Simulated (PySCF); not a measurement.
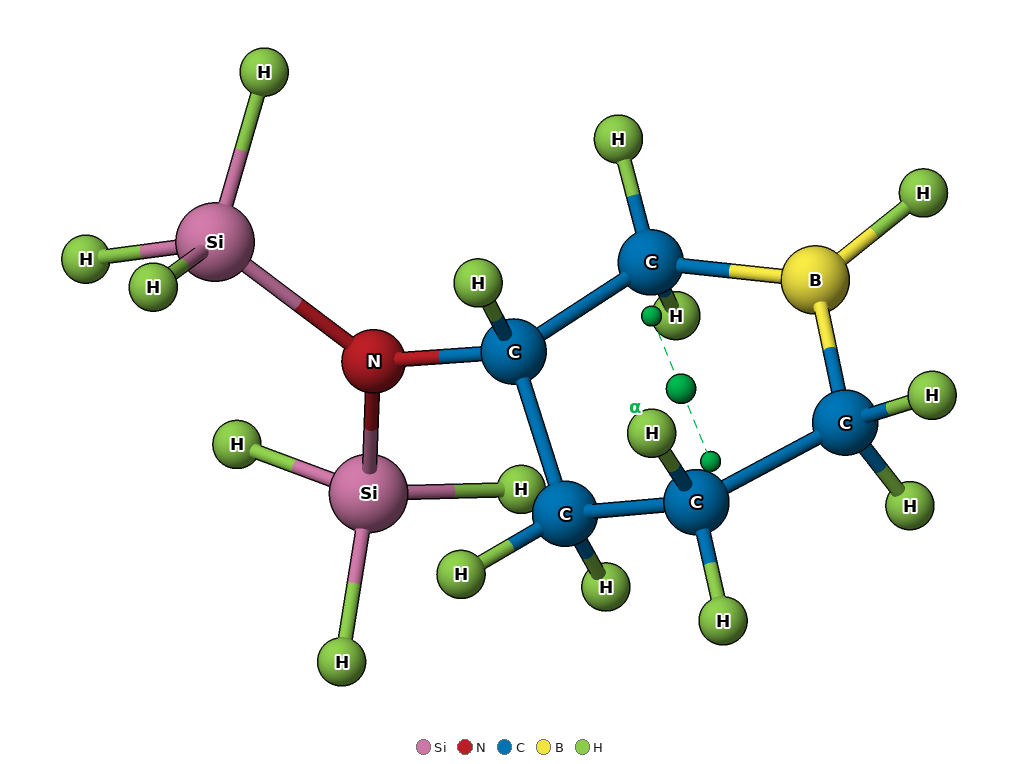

The small points mark where nucleus-independent chemical shifts (NICS) were computed: at the centre of each lettered ring and 1 Å above and below it. Computed geometry: PBE0-D3(BJ)/def2-SVP optimisation. No frequency run is at hand to confirm it as a minimum. Properties computed with GIAO mPW1PW91/pcSseg-1 NMR shielding, non-relativistic, gas phase (PySCF 2.14.0).

Give NICS(0), NICS(1) and the out-of-plane component NICS(1)zz for each ring (means of the two sides).

```tsv
ring	members	NICS(0)	NICS(1)	NICS(1)zz
α	C5B	0.8	−1.4	3.0
```

Values in ppm.

> What do the values say about the ring currents?

Ring α: weak, as in a non-aromatic ring. NICS is one index among several.

Time and hardware: the mPW1PW91/pcSseg-1 NMR shielding run behind this (25 atoms in its input) took 58 s of wall time on one thread of Arm Neoverse V1, with a peak memory of 1.4 GiB. The host was shared with other jobs, which can slow a run.
